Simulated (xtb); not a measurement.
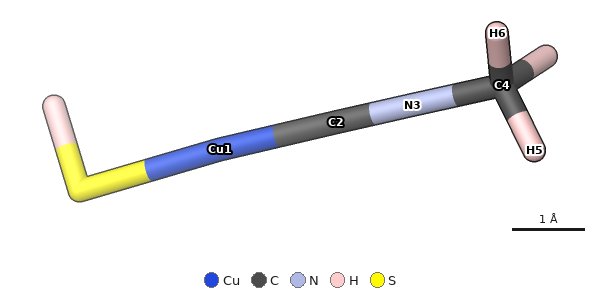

The input geometry (stick view, seen at a tilt; atoms are numbered from 1 in the order of the input). Sticks mark near contacts.

## Energy and gradient calculation, with input and output: C2H4CuNS

- system: C2H4CuNS (Cu(CNMe)(SH)), SMILES C[N+]#[C-]->[Cu][SH]
- method: GFN-FF (xtb 6.7.1)

The geometry comes from this level: GFN2-xTB.

The program's output:
```
* xtb version 6.7.1
   ID    Z sym.   atoms
    1   29 cu     1
    2    6 c      2, 4
    3    7 n      3
    4    1 h      5-7, 9
    5   16 s      8

           -------------------------------------------------
          |                Calculation Setup                |
           -------------------------------------------------

          program call               : xtb struc.tmol --gff --grad
          coordinate file            : struc.tmol
          omp threads                :                     1

          charge from .CHRG file: 0

          ==================== Thresholds ====================
          CN  :   150.00000
          rep :   500.00000
          disp:  2500.00000
          HB1 :   250.00000
          HB2 :   450.00000

          Pauling EN used:
          Z : 1  EN :  2.20
          Z : 6  EN :  2.55
          Z : 7  EN :  3.04
          Z :16  EN :  2.58
          Z :29  EN :  1.90
          electric field strengths (au): 0.000

           -------------------------------------------------
          |           Force Field Initialization            |
           -------------------------------------------------

          distances ...
          ----------------------------------------
          generating topology and atomic info file ...
          pair mat ...
          computing topology distances matrix with Floyd-Warshall algo ...
          making topology EEQ charges ...
          #fragments for EEQ constrain: 1
          ----------------------------------------
          generating topology and atomic info file ...
          pair mat ...
          computing topology distances matrix with Floyd-Warshall algo ...
          making topology EEQ charges ...
          #fragments for EEQ constrain: 1
          rings ...
          # BATM   22
          # H in HB   1

  atom   neighbors  erfCN metchar sp-hybrid imet pi  qest     coordinates
    1  cu      2    1.90   0.03         2    2    0   0.196    0.151953    0.072414   -3.916798
    2  c       2    1.92   0.00         1    0    1   0.002    0.174535    0.081976   -0.523756
    3  n       2    1.93   0.00         1    0    1  -0.231    0.204090    0.094222    1.676584
    4  c       4    3.49   0.00         3    0    0   0.002    0.249538    0.117428    4.296614
    5  h       1    0.97   0.00         0    0    0   0.043    1.973611    1.048193    4.941388
    6  h       1    0.97   0.00         0    0    0   0.043    0.208172   -1.819976    5.004297
    7  h       1    0.97   0.00         0    0    0   0.043   -1.392993    1.145552    5.004581
    8  s       2    1.91   0.00         3    0    0  -0.172    0.329039    0.156450   -8.025346
    9  h       1    0.98   0.00         0    0    0   0.074   -1.897946   -0.896240   -8.457583

          #atoms :   9
          #bonds :   8
          #angl  :   10
          #tors  :   0
          #nmol  :   1
          #optfrag :   1
           -------------------------------------------------
          |                   G F N - F F                   |
          |          A general generic force-field          |
          |                  Version 1.0.3                  |
           -------------------------------------------------
          Number of HB bonds (bound hydrogen)     6
          Number of HB bonds (unbound hydrogen)   12
          Number of XB bonds                      0

 E+G (total)                   0 d,  0 h,  0 min,  0.000 sec
 distance/D3 list               ...        0 min,  0.000 sec (  0.964%)
 non bonded repulsion           ...        0 min,  0.000 sec ( 17.052%)
 dCN                            ...        0 min,  0.000 sec (  3.506%)
 EEQ energy and q               ...        0 min,  0.000 sec ( 12.074%)
 D3                             ...        0 min,  0.000 sec ( 15.974%)
 EEQ gradient                   ...        0 min,  0.000 sec (  2.893%)
 bonds                          ...        0 min,  0.000 sec (  8.675%)
 bend and torsion               ...        0 min,  0.000 sec (  5.058%)
 bonded ATM                     ...        0 min,  0.000 sec (  5.853%)
 HB/XB (incl list setup)        ...        0 min,  0.000 sec ( 20.934%)

         :::::::::::::::::::::::::::::::::::::::::::::::::::::
         ::                     SUMMARY                     ::
         :::::::::::::::::::::::::::::::::::::::::::::::::::::
         :: total energy              -1.425205958945 Eh    ::
         :: gradient norm              0.085792697149 Eh/a0 ::
         ::.................................................::
         :: bond energy               -1.464813943152 Eh    ::
         :: angle energy               0.000362310528 Eh    ::
         :: torsion energy             0.000000000000 Eh    ::
         :: repulsion energy           0.066582043192 Eh    ::
         :: electrostat energy        -0.024628384891 Eh    ::
         :: dispersion energy         -0.003733163356 Eh    ::
         :: HB energy                 -0.000000000010 Eh    ::
         :: XB energy                  0.000000000000 Eh    ::
         :: bonded atm energy          0.001025178744 Eh    ::
         :: external energy            0.000000000000 Eh    ::
         :: add. restraining           0.000000000000 Eh    ::
         :: total charge              -0.000000000000 e     ::
         :::::::::::::::::::::::::::::::::::::::::::::::::::::

           -------------------------------------------------
          |                Property Printout                |
           -------------------------------------------------

molecular dipole:
                 x           y           z       tot (Debye)
 q only:       -0.214      -0.101       0.483       1.368

           -------------------------------------------------
          | TOTAL ENERGY               -1.425205958945 Eh   |
          | GRADIENT NORM               0.085792697149 Eh/α |
           -------------------------------------------------
########################################################################
[WARNING] Runtime exception occurred
-1- gfnff_setup: Could not read topology file.
########################################################################

------------------------------------------------------------------------
------------------------------------------------------------------------
 total:
 *  cpu-time:     0 d,  0 h,  0 min,  0.002 sec
 * ratio c/w:     1.000 speedup
 SCF:
 *  cpu-time:     0 d,  0 h,  0 min,  0.000 sec
 * ratio c/w:     0.995 speedup
```

Standard error:
```
normal termination of xtb
```

The run was set up as follows.

Input (struc.tmol):
```
$coord
      0.151952877681      0.072414305096     -3.916797543989  cu
      0.174535104870      0.081976319286     -0.523756492701  c
      0.204090421460      0.094221744574      1.676583915029  n
      0.249538334757      0.117427581384      4.296613597778  c
      1.973611067298      1.048193286807      4.941388151500  h
      0.208172229889     -1.819976333366      5.004297134189  h
     -1.392992715507      1.145551976748      5.004580593108  h
      0.329039112820      0.156450425858     -8.025345597844  s
     -1.897946433268     -0.896240409126     -8.457582654330  h
$end
```

File .CHRG:
```
0
```

File .UHF:
```
0
```

Launch command:
```bash
xtb struc.tmol --gff --grad > out.txt 2> xtb.err
```

Summary:

| quantity | value |
| --- | --- |
| outcome | converged |
| total energy | −1.425206 hartree |
| dispersion energy | −0.003733 hartree |
| largest force | 3.248 eV/Å |
| dipole moment | 1.37 D |
| hardware | 1 thread of Intel Xeon (Sapphire Rapids), 64 GiB of memory available, shared host |
| peak memory | 0.069 GiB |
